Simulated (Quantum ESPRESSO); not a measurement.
# Band structures of MoSO and MoSeS

MoSO and MoSeS in single layers of one structure, both from a PBE calculation by Quantum ESPRESSO. They differ in one element alone, O and Se, which stand in one column of the periodic table. Each panel has its zero at its own valence-band top.

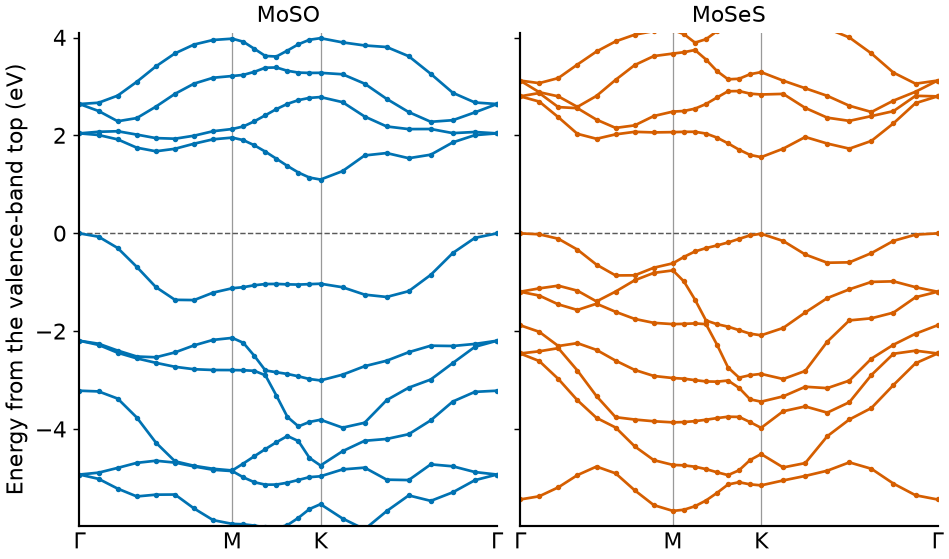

| compound | a (Å) | gap on the path (eV) | kind | valence top | conduction bottom |
| --- | --- | --- | --- | --- | --- |
| MoSO | 3.00 | 1.10 | indirect | Γ | K |
| MoSeS | 3.25 | 1.56 | nearly direct | Γ | K |

From MoSO to MoSeS the gap rises, from 1.10 to 1.56 eV. MoSO is indirect and MoSeS is nearly direct. Spin–orbit coupling is left out, which matters most for the heaviest of them.

Wall times in the study that this comes from, which may hold more runs than are used here (Quantum ESPRESSO's pw.x, PBE, 3 atoms), on shared hosts:

| run | formula | k-mesh | cutoff | hardware | wall time |
| --- | --- | --- | --- | --- | --- |
| SCF | MoSO | 12×12×1 | 72 Ry | 4 MPI ranks of Arm Neoverse V1 | 14 s |
| bands at fixed density | MoSO | – | 72 Ry | 4 MPI ranks of Arm Neoverse V1 | 6.5 s |
| SCF | MoSeS | 12×12×1 | 78 Ry | 4 MPI ranks of Arm Neoverse V2 | 22 s |
| bands at fixed density | MoSeS | – | 78 Ry | 4 MPI ranks of Arm Neoverse V2 | 9.5 s |

Each time is that of one step. Some steps read the files of earlier runs, which need not all be listed here.

[This study's Quantum ESPRESSO runs used version 7.5.]
